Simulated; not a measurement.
## (ZnS)1(MgS)3 [0001] superlattice, started as wurtzite: phonon inputs changed

Aim: a phonon run on (ZnS)1(MgS)3 [0001] superlattice, started as wurtzite at the usual settings, then tests of other inputs against it.

Program: an electronic-structure code. Level of theory: DFT PBE, scalar-relativistic, plane waves, PAW. Results are calculated unless marked as measured.

The structure was built from a prototype and need not be the compound's stable phase.

## (1) Set-up

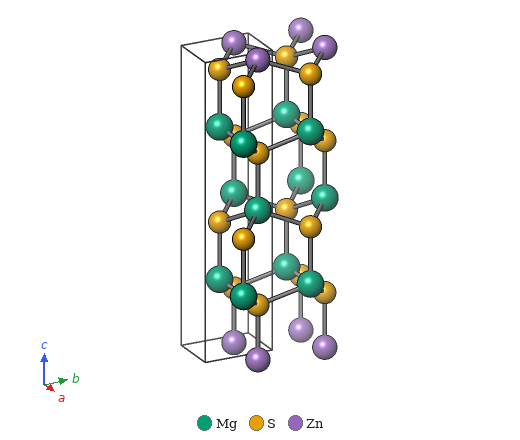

Start, viewed slightly off an axis; magnesium teal, sulfur orange, zinc purple. 2×2×1 cells are drawn. Some periodic images of atoms are drawn too.

As a file:

```cif
data_structure
_symmetry_space_group_name_H-M 'P 1'
_symmetry_Int_Tables_number 1
_cell_length_a 3.9958
_cell_length_b 3.9958
_cell_length_c 12.9486
_cell_angle_alpha 90.000
_cell_angle_beta 90.000
_cell_angle_gamma 120.000
_cell_volume 179.04
loop_
_atom_site_label
_atom_site_type_symbol
_atom_site_fract_x
_atom_site_fract_y
_atom_site_fract_z
_atom_site_occupancy
Mg1 Mg 0.66667 0.33333 0.24471 1
Mg2 Mg 0.33333 0.66667 0.49903 1
Mg3 Mg 0.66667 0.33333 0.75313 1
S4 S 0.33333 0.66667 0.18286 1
S5 S 0.66667 0.33333 0.43547 1
S6 S 0.33333 0.66667 0.68963 1
S7 S 0.66667 0.33333 0.94461 1
Zn8 Zn 0.33333 0.66667 0.00057 1
```

## (2) Zone-centre response

The cell comes from relaxations at this level that are not shown. The zone centre is the only wavevector solved here; it holds the modes that light can see, as far as symmetry allows. The response to a homogeneous field gives the Born charges and the dielectric tensor, and its change with displacement the Raman tensors.

Contents of input.yaml:

```yaml
crystal:
  lattice:
    - [3.9958020394, 0.0, 0.0]
    - [-1.9979010197, 3.4604660746, 0.0]
    - [0.0, 0.0, 12.9485548941]
  atoms:
    - { symbol: Mg, position: [0.6666666667, 0.3333333333, 0.2447114924] }
    - { symbol: Mg, position: [0.3333333333, 0.6666666667, 0.4990292321] }
    - { symbol: Mg, position: [0.6666666667, 0.3333333333, 0.7531254508] }
    - { symbol: S, position: [0.3333333333, 0.6666666667, 0.182858344] }
    - { symbol: S, position: [0.6666666667, 0.3333333333, 0.4354688144] }
    - { symbol: S, position: [0.3333333333, 0.6666666667, 0.6896333053] }
    - { symbol: S, position: [0.6666666667, 0.3333333333, 0.9446074875] }
    - { symbol: Zn, position: [0.3333333333, 0.6666666667, 0.0005658735] }
kpoints:
  mp_grid: { grid: [6, 6, 2] }
hamiltonian:
  xc: pbe
scf:
  occupations: { method: fixed }
output:
  eigenvalues: true
phonons:
  method: dfpt
  dielectric: true
  rigid_motions: translations
  raman: true
```

Launch:

```
> dft run input.yaml --threads 4 --pin off --max-ram 14336MiB --backend cpu --events-out ev --progress --plain --runs-dir out
```

Numbers of over 12 decimals in the logs are rounded to 6 here.

The log of the run:

```text
Engine: dft, aarch64-unknown-linux-gnu
Pseudopotentials: kind: paw
Pseudopotential: Mg, paw, valence charge 10, recommended cutoff 420 eV (normal), Mg.paw
Pseudopotential: S, paw, valence charge 6, recommended cutoff 420 eV (normal), S.paw
Pseudopotential: Zn, paw, valence charge 12, recommended cutoff 420 eV (normal), Zn.paw
Functional definition: PBE
  parameter kappa = 0.804
  parameter beta = 0.066725
  exchange = pbe_x(kappa = kappa, mu = beta*pi^2/3)
  correlation = pbe_c(beta = beta)
Crystal: 8 atoms, lattice volume = 179.044 Å³
Basis set: ecut = 420 eV, 3523 PW (Γ), exchange–correlation on 54×54×180 points (8 copies of the dense FFT grid, shifted against one another)
Bands: 41, of which v1, the nominal top of the filled ones, is band 33 counted from 1 (32 counted from 0)
Symmetry: 6 space group operations
k-points: 26 of 72 (irreducible under 2 space group operations, time reversal used)
Non-local potential: Mg, projectors of the file, l = 0: 3, l = 1: 2, l = 2: 1
Non-local potential: S, projectors of the file, l = 0: 2, l = 1: 2, l = 2: 2
Non-local potential: Zn, projectors of the file, l = 0: 2, l = 1: 2, l = 2: 3, l = 3: 1
PAW form: soft (Blöchl's): semilocal exchange-correlation on the pseudo side does not see the compensation charge
PAW one-centre angular grid: Mg, 110 points (default); XC on 64 Gauss nodes
PAW one-centre angular grid: S, 110 points (default); XC on 64 Gauss nodes
PAW one-centre angular grid: Zn, 590 points (default); XC on 64 Gauss nodes
Initial density: superposition of atomic densities (neutral atoms: chi_scale 0, normalization atom), corrected by the library's trained network
Initial wavefunctions: pseudopotential atomic-orbital guess
Functional: x = pbe(κ = 0.804, μ = 0.219515), c = pbe(β = 0.066725)
SCF iter   1: F=—  HF=-12708.859186 eV  |F-HF|=—  |Δ(HF+E_count)|=         —  Δρ=7.58e-4  dr2=8.00e-3  ethr=1.77e-3  ⟨swp⟩=5.1  Hψ=3935  notcnv=0  defer=140
preconditioner: auto → Resta (q_TF=auto, 2.310 Å⁻¹)  ε∞=4.2  [insulator: Δε(μ)=2.610 eV  Ē_g=10.081 eV  n_scr=38 (ndim 8)  ℏωp=18.0 eV  f_vac=0.041  ε∞_Penn≈4.2]
SCF iter   2: F=—  HF=-12708.856544 eV  |F-HF|=—  |Δ(HF+E_count)|=   2.64e-3  Δρ=3.84e-4  dr2=1.76e-3  ethr=1.21e-5  ⟨swp⟩=2.4  Hψ=1902  notcnv=0  defer=156
SCF iter   3: F=—  HF=-12708.856138 eV  |F-HF|=—  |Δ(HF+E_count)|=   4.06e-4  Δρ=2.03e-4  dr2=2.10e-4  ethr=2.66e-6  ⟨swp⟩=2.2  Hψ=1239  notcnv=0  defer=156
SCF iter   4: F=—  HF=-12708.856107 eV  |F-HF|=—  |Δ(HF+E_count)|=   3.16e-5  Δρ=1.01e-4  dr2=2.78e-5  ethr=3.18e-7  ⟨swp⟩=2.0  Hψ=1780  notcnv=0  defer=156
SCF iter   5: F=—  HF=-12708.856106 eV  |F-HF|=—  |Δ(HF+E_count)|=   9.37e-7  Δρ=9.10e-5  dr2=8.96e-6  ethr=4.21e-8  ⟨swp⟩=2.0  Hψ=1438  notcnv=0  defer=120
SCF iter   6: F=—  HF=-12708.856105 eV  |F-HF|=—  |Δ(HF+E_count)|=   3.14e-7  Δρ=2.43e-5  dr2=1.33e-6  ethr=1.36e-8  ⟨swp⟩=2.0  Hψ=1437  notcnv=0  defer=88
SCF iter   7: F=—  HF=-12708.856137 eV  |F-HF|=—  |Δ(HF+E_count)|=   3.16e-5  Δρ=5.19e-6  dr2=7.24e-8  ethr=2.02e-9  ⟨swp⟩=2.0  Hψ=1486  notcnv=0  defer=75
SCF iter   8: F=—  HF=-12708.856137 eV  |F-HF|=—  |Δ(HF+E_count)|=   1.31e-7  Δρ=1.25e-6  dr2=3.98e-9  ethr=1.10e-10  ⟨swp⟩=2.0  Hψ=1542  notcnv=0  defer=75
SCF iter   9: F=—  HF=-12708.856137 eV  |F-HF|=—  |Δ(HF+E_count)|=   6.10e-9  Δρ=3.37e-7  dr2=2.98e-10  ethr=6.04e-12  ⟨swp⟩=2.0  Hψ=1540  notcnv=0  defer=75
SCF iter  10: F=-12708.856137 eV  HF=-12708.856137 eV  |F-HF|=0.00e0  |Δ(HF+E_count)|=  6.04e-10  Δρ=1.27e-7  dr2=3.06e-11  ethr=1.00e-12  ⟨swp⟩=14.4  Hψ=7184  notcnv=0
SCF 1 converged in 10 iterations: F = -12708.856137 eV  dr2 = 3.06e-11
  greatest PAW one-centre occupation: 1.000 electrons in one spin orbital (limit 2), on the Mg atom at site 0 (counted from 0), in its partial waves of l = 0
DFPT response loops at Γ: preconditioner auto → Resta (q_TF=auto, 2.310 Å⁻¹)  ε∞=4.8 (no band partly filled); β = 1.00, the filter's whole step (`scf.mixing.beta` (0.50) is not read by the response loops at its default; to damp them type it under 1.00, their step now; it binds the ground state too); Broyden in place of MSR1
── the response to a field inside a basis, on 10×10×4 k-points: an SCF that follows is theirs, and a resumed run solves both again ──
Bands: 34, of which v1, the nominal top of the filled ones, is band 33 counted from 1 (32 counted from 0)
k-points: 110
Initial density: handed on by an earlier stage of this run
Initial wavefunctions: pseudopotential atomic-orbital guess (no wavefunctions were taken with the density)
Eigensolver: Dense (110 Hₖ)
SCF iter   1: F=—  HF=-12708.748494 eV  |F-HF|=—  |Δ(HF+E_count)|=         —  Δρ=3.47e-4  dr2=7.12e-5  ethr=1.00e-1
preconditioner: auto → Resta (q_TF=auto, 2.310 Å⁻¹)  ε∞=5.3  [insulator: Δε(μ)=2.749 eV  Ē_g=8.626 eV  n_scr=38 (ndim 8)  ℏωp=18.0 eV  f_vac=0.042  ε∞_Penn≈5.3]
SCF iter   2: F=—  HF=-12708.748542 eV  |F-HF|=—  |Δ(HF+E_count)|=   4.76e-5  Δρ=1.79e-4  dr2=1.98e-5  ethr=1.08e-7
SCF iter   3: F=—  HF=-12708.748566 eV  |F-HF|=—  |Δ(HF+E_count)|=   2.35e-5  Δρ=7.57e-5  dr2=5.86e-6  ethr=3.01e-8
SCF iter   4: F=—  HF=-12708.748563 eV  |F-HF|=—  |Δ(HF+E_count)|=   2.29e-6  Δρ=1.32e-5  dr2=3.65e-7  ethr=8.88e-9
SCF iter   5: F=—  HF=-12708.748563 eV  |F-HF|=—  |Δ(HF+E_count)|=   2.07e-7  Δρ=3.65e-6  dr2=3.78e-8  ethr=5.54e-10
SCF iter   6: F=—  HF=-12708.748563 eV  |F-HF|=—  |Δ(HF+E_count)|=   4.37e-8  Δρ=1.02e-6  dr2=2.37e-9  ethr=5.72e-11
SCF iter   7: F=—  HF=-12708.748563 eV  |F-HF|=—  |Δ(HF+E_count)|=   4.51e-9  Δρ=2.97e-7  dr2=2.26e-10  ethr=3.59e-12
SCF iter   8: F=-12708.748563 eV  HF=-12708.748563 eV  |F-HF|=1.46e-11  |Δ(HF+E_count)|=  2.56e-10  Δρ=9.68e-8  dr2=1.66e-11  ethr=1.00e-12
SCF 1 converged in 8 iterations: F = -12708.748563 eV  dr2 = 1.66e-11
  greatest PAW one-centre occupation: 1.000 electrons in one spin orbital (limit 2), on the Mg atom at site 2 (counted from 0), in its partial waves of l = 0
DFPT response loops at Γ: preconditioner auto → Resta (q_TF=auto, 2.310 Å⁻¹)  ε∞=4.7 (no band partly filled); β = 1.00, the filter's whole step (`scf.mixing.beta` (0.50) is not read by the response loops at its default; to damp them type it under 1.00, their step now; it binds the ground state too); Broyden in place of MSR1
DFPT response loops at Γ: mixed as the last ones told, above
WARN: field response: ε∞ stands inside a basis, on 10×10×4 points; the force constants stand on the 6×6×2 k-mesh, whose period is 12.01 times the interband length at k = (0.0000, 0.0000, 0.0000), direct gap 2.653 eV, under 14: take them and everything formed from them as unconverged, and compare with a denser kpoints.mp_grid
SCF converged after 10 iterations
[...]
k-point 2: bands = [... 29 lower, 3.0081, 3.1289, 3.4828, 3.5167, 7.3834, 8.3507, 8.9907, 9.1675, ... 4 higher]
  k-point 25: bands = [... 29 lower, 2.4152, 2.5468, 2.8668, 2.9664, 8.1821, 8.6788, 9.0762, 9.3690, ... 4 higher]
--- Phonons (Γ-DFPT): 16 representative perturbations + reference, on 26 of 72 k-points (Σ response iterations 52) ---
  k mesh reduced under 2 symmetry operations, with k and −k counted as one. Each operation leaves every solved perturbation unchanged. A smaller set is not considered because the run solves the response to a homogeneous field
  ASR residual: 2.329e-4 → 0.000e0 eV/Å²; symmetrization residual: 2.348e-5 eV/Å²
  ASR residual per site (eV/Å²): 1.79e-4 7.40e-5 2.33e-4 4.64e-5 1.85e-5 4.20e-5 7.79e-5 1.28e-4
  Γ frequencies (cm⁻¹): 0.00 0.00 0.00 55.76 55.76 67.72 67.72 82.42 82.42 137.74 171.02 223.97 223.97 245.88 293.52 318.79 330.20 330.20 332.89 332.89 342.12 342.12 364.29 386.28
  ε∞ (high-frequency dielectric tensor):
        4.484792    -0.000000    -0.000000
       -0.000000     4.484792     0.000000
       -0.000000     0.000000     4.436397
  ε⁰ (static dielectric tensor: ions relaxed, cell fixed):
        7.519419    -0.000000    -0.000000
       -0.000000     7.519419     0.000000
       -0.000000     0.000000     7.604102
  ε⁰ − ε∞ (ionic part):
        3.034627    -0.000000     0.000000
       -0.000000     3.034627     0.000000
        0.000000     0.000000     3.167705
  softest optical mode at Γ: 55.76 cm⁻¹; the repairs (sum rule, projections) moved no ω² at Γ by more than (2.99 cm⁻¹)²
  Born effective charges Z* (e; rows j = field, columns β = displacement):
    site 0:
         1.86102   -0.00000   -0.00000
         0.00000    1.86102    0.00000
        -0.00000    0.00000    2.01616
    site 1:
         1.87271   -0.00000   -0.00000
        -0.00000    1.87271    0.00000
        -0.00000    0.00000    2.11421
    site 2:
         1.85249   -0.00000   -0.00000
         0.00000    1.85249    0.00000
        -0.00000    0.00000    2.09000
    site 3:
        -1.79988   -0.00000    0.00000
         0.00000   -1.79988   -0.00000
         0.00000   -0.00000   -1.96787
    site 4:
        -1.87896    0.00000    0.00000
        -0.00000   -1.87896   -0.00000
         0.00000   -0.00000   -2.10807
    site 5:
        -1.87504   -0.00000    0.00000
         0.00000   -1.87504   -0.00000
         0.00000   -0.00000   -2.10622
    site 6:
        -2.17838    0.00000    0.00000
         0.00000   -2.17838   -0.00000
         0.00000   -0.00000   -1.74933
    site 7:
         2.14605    0.00000   -0.00000
        -0.00000    2.14605    0.00000
        -0.00000    0.00000    1.71112
  Z* charge neutrality: 1.241e-2 e pre-enforcement
  solved inside a basis spanned on kpoints, on 10×10×4 k-points transformed towards the longest dipole: ε∞ is read to err by 2.0e-2, Z* by 1.7e-2 e (field_mesh: kpoints solves on kpoints); Z* is corrected for what the basis lacks
  Raman tensors (in the event stream and the table raman_tensors.tsv): an entry may err by 2.3e-1 Å², one of the second-order susceptibility by 5.0e-1 pm/V (basis, points and sum rule); their sum over the sites missed zero by 8.966e-4 Å² ahead of its enforcement
  optical modes at Γ without the LO–TO term, one row a degenerate level:
      ω (cm⁻¹)  modes    IR ((D/Å)²/amu)  static Raman (Å⁴/amu)  depolarisation
         55.76      2             0.0163                 0.2031           0.750
         67.72      2             0.0023                 0.5375           0.750
         82.42      2             0.0137                 0.7108           0.750
        137.74      1             0.0582                 0.9130           0.098
        171.02      1             0.0101                 0.7744           0.215
        223.97      2             9.7670                 3.5580           0.750
        245.88      1             1.6901                 3.5577           0.016
        293.52      1             8.5037                 4.8390           0.677
        318.79      1            11.8710                 1.1666           0.745
        330.20      2             0.0842                 4.6719           0.750
        332.89      2            19.4825                 5.0027           0.750
        342.12      2            15.2654                 2.7361           0.750
        364.29      1             2.5221                 2.4607           0.549
        386.28      1             0.0048                 3.5517           0.079
  optical modes at Γ + LO–TO along q̂ = [1.0000, 0.0000, 0.0000]:
      ω (cm⁻¹)  modes    IR ((D/Å)²/amu)  static Raman (Å⁴/amu)  depolarisation
         55.76      1             0.0082                 0.1016           0.750
         55.87      1             0.0028                 0.0867           0.750
         67.72      1             0.0011                 0.2687           0.750
         67.74      1             0.0004                 0.2730           0.750
         82.42      1             0.0069                 0.3554           0.750
         82.48      1             0.0023                 0.3519           0.750
        137.74      1             0.0582                 0.9130           0.098
        171.02      1             0.0101                 0.7744           0.215
        223.97      1             4.8835                 1.7790           0.750
        239.32      1             1.3883                 0.4679           0.750
        245.88      1             1.6901                 3.5577           0.016
        293.52      1             8.5037                 4.8390           0.677
        318.79      1            11.8710                 1.1666           0.745
        330.20      1             0.0421                 2.3360           0.750
        330.20      1             0.0001                 2.3472           0.750
        332.89      1             9.7413                 2.5013           0.750
        337.86      1             0.0791                 1.6552           0.750
        342.12      1             7.6327                 1.3681           0.750
        364.29      1             2.5221                 2.4607           0.549
        386.28      1             0.0048                 3.5517           0.079
        407.24      1            20.8426                 8.3625           0.750
  optical modes at Γ + LO–TO along q̂ = [0.0000, 1.0000, 0.0000]:
      ω (cm⁻¹)  modes    IR ((D/Å)²/amu)  static Raman (Å⁴/amu)  depolarisation
         55.76      1             0.0082                 0.1016           0.750
         55.87      1             0.0028                 0.0867           0.750
         67.72      1             0.0011                 0.2687           0.750
         67.74      1             0.0004                 0.2730           0.750
         82.42      1             0.0069                 0.3554           0.750
[...]
optical modes at Γ + LO–TO along q̂ = [0.0000, 0.0000, 1.0000]:
      ω (cm⁻¹)  modes    IR ((D/Å)²/amu)  static Raman (Å⁴/amu)  depolarisation
[...]
82.42      2             0.0137                 0.7108           0.750
        138.03      1             0.0161                 0.8210           0.098
        171.06      1             0.0024                 0.7410           0.217
        223.97      2             9.7670                 3.5580           0.750
        249.10      1             0.2020                 2.9018           0.000
        302.65      1             0.3396                 2.0105           0.603
        330.20      2             0.0842                 4.6719           0.750
        332.89      2            19.4825                 5.0027           0.750
        342.12      2            15.2654                 2.7361           0.750
        354.58      1             1.7770                 0.5864           0.128
        386.25      1             0.0196                 3.8901           0.108
        409.53      1            22.3032                15.7260           0.742
[key lines of the parts left out:]
Free energy (F): -12708.856137 eV
Fermi energy:    3.693340 eV
```

It took 21 min on 4 threads of Arm Neoverse V1, shared host; peak memory 3.6 GiB.

Reading the cycles: dr2 is the Hartree energy of the density residual (eV), the measure of convergence; HF is the Harris–Foulkes estimate of the energy, which meets the free energy F at convergence.

Numbers from this step:

* gap on the k-mesh: 2.653 eV
* volume per atom: 22.38 Å³
* sum-rule residual before enforcement: 2.33e-4 eV/Å²
* miss of the charge sum rule: 0.01241 e
* estimated error of the dielectric tensor: 0.02014
* estimated error of the Born charges: 0.01686 e
* point group: 3m
* highest optical mode at the zone centre (no LO-TO term): 386.3 cm⁻¹
* lowest optical zone-centre mode: 55.76 cm⁻¹
* mean high-frequency dielectric constant: 4.469
* largest Born charge (third of the trace): -2.035 e
* mean static dielectric constant: 7.548
* top of the zone-centre spectrum with the field: 409.5 cm⁻¹

Without the LO-TO term. Patterns of degenerate modes are one choice out of their space. Modes at Γ, with each element's share of the kinetic energy:

| mode | frequency (cm⁻¹) | symmetry | Mg % | S % | Zn % |
| --- | --- | --- | --- | --- | --- |
| 1 | 0.0 | acoustic | 27 | 48 | 25 |
| 2 | 0.0 | acoustic | 27 | 48 | 25 |
| 3 | 0.0 | acoustic | 27 | 48 | 25 |
| 4 | 55.8 | E | 22 | 42 | 36 |
| 5 | 55.8 | E | 22 | 42 | 36 |
| 6 | 67.7 | E | 43 | 55 | 2 |
| 7 | 67.7 | E | 43 | 55 | 2 |
| 8 | 82.4 | E | 39 | 51 | 10 |
| 9 | 82.4 | E | 39 | 51 | 10 |
| 10 | 137.7 | A1 | 18 | 37 | 44 |
| 11 | 171.0 | A1 | 43 | 57 | 0 |
| 12 | 224.0 | E | 0 | 72 | 28 |
| 13 | 224.0 | E | 0 | 72 | 28 |
| 14 | 245.9 | A1 | 30 | 48 | 21 |
| 15 | 293.5 | A1 | 12 | 82 | 6 |
| 16 | 318.8 | A1 | 58 | 42 | 0 |
| 17 | 330.2 | E | 56 | 44 | 0 |
| 18 | 330.2 | E | 56 | 44 | 0 |
| 19 | 332.9 | E | 57 | 43 | 0 |
| 20 | 332.9 | E | 57 | 43 | 0 |
| 21 | 342.1 | E | 56 | 44 | 0 |
| 22 | 342.1 | E | 56 | 44 | 0 |
| 23 | 364.3 | A1 | 55 | 42 | 3 |
| 24 | 386.3 | A1 | 56 | 44 | 0 |

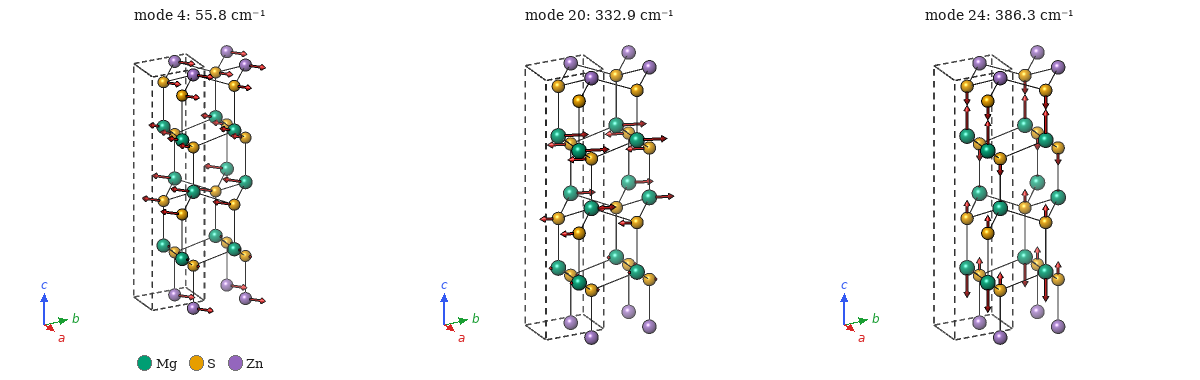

Displacement patterns of modes 4, 20 and 24 at Γ; arrows are exaggerated. 2×2×1 cells are drawn. Some periodic images of atoms are drawn too.

Before it was imposed, the acoustic sum rule was missed by 2.3e-4 eV/Å² and the charge sum rule by 0.012 e. Small misses are needed for a sound result but don't prove that mesh and cutoff are converged. The lowest optical mode is real, 55.8 cm⁻¹.

The log warns of the k mesh: “the force constants stand on the 6×6×2 k-mesh, whose period is 12.01 times the interband length at k = (0.0000, 0.0000, 0.0000), direct gap 2.653 eV, under 14: take them and everything formed from them as unconverged”.

(Continued in part 2 of 2.)

[Logs are printed without paths, hosts, clocks, repeated set-up lines and the standing remarks that a program may print on its own settings, such as how far it seeks lower states.]

[Hosts, paths, dates, database ids (printed as entryN), source tags and the programs' standing remarks are cut or masked in the printed files.]
